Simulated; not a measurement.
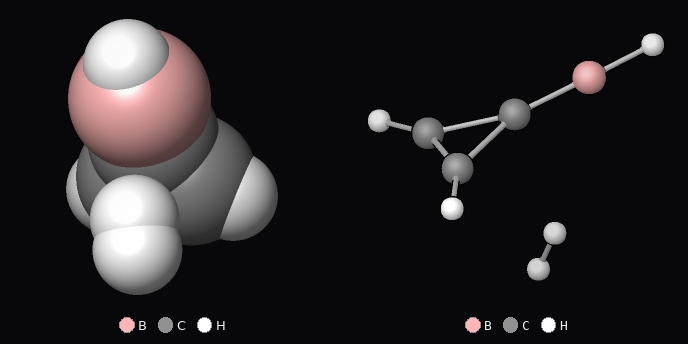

The same structure drawn twice, from different directions.

The geometry was computed by an optimisation with PBE0-D4/def2-TZVP. No frequency run is at hand to confirm it as a minimum.

Q: Give the formula.

A: C3H5B, 9 atoms: 3 carbon, 5 hydrogen and 1 boron. Judged by distances it falls into 2 fragments: C3H3B, H2.

Q: How many bonds of each kind are drawn?

A: 3 C–C, 2 C–H, 1 C–B, 1 B–H, 1 H–H. Sticks follow a distance rule.

Run time: the PBE0-D4/def2-TZVP run behind this (9 atoms in its input) took 37 s of wall time on 2 threads of Arm Neoverse V2. The host was shared, and the program was a development build.
